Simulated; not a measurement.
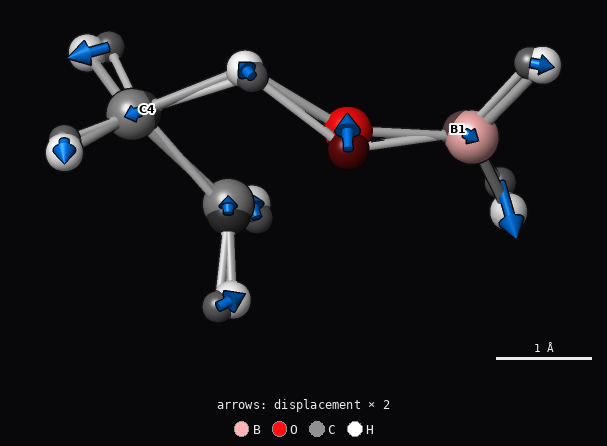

A constrained relaxation of C$_{2}$H$_{7}$BO. The starting structure is drawn faded, the final one solid; blue arrows show the displacements, 2 times their true length. The two geometries are superimposed by the best rigid fit.

Style: ball-and-stick. Shown at a tilt.

The reaction that was planned forms O2–H5 and breaks O2–C3, C4–H5 (atoms numbered from 1 in input order).

All numbers below come from RKS PBE0-D4/def2-SVP. Settings: held fixed: the distance between atoms 2 (O) and 5 (H), the distance between atoms 2 (O) and 3 (C), the distance between atoms 4 (C) and 5 (H), counting from 1; force threshold 0.08 eV/Å; at most 120 steps.

Which element moves most?

Answer. Hydrogen: up to 0.36 Å, against 0.24 Å for oxygen.

What happened in the run?

Answer. The optimiser took 8 steps. The atom that moves furthest after the best rigid fit is an H atom (0.36 Å). By element the largest moves are H 0.36 Å, O 0.24 Å, C 0.11 Å, B 0.09 Å. Some distances before and after: B–H 1.174 → 1.210 Å, B–O 1.329 → 1.348 Å, C–H 1.083 → 1.097 Å, C–C 1.486 → 1.478 Å. Bond angles that change, for instance: O–B–H 122.4° → 120.1°, C–C–H 78.3° → 76.2°. Among other motions, groups turn about B–O by about 20°. The run took roughly 30 core-seconds on a shared host.
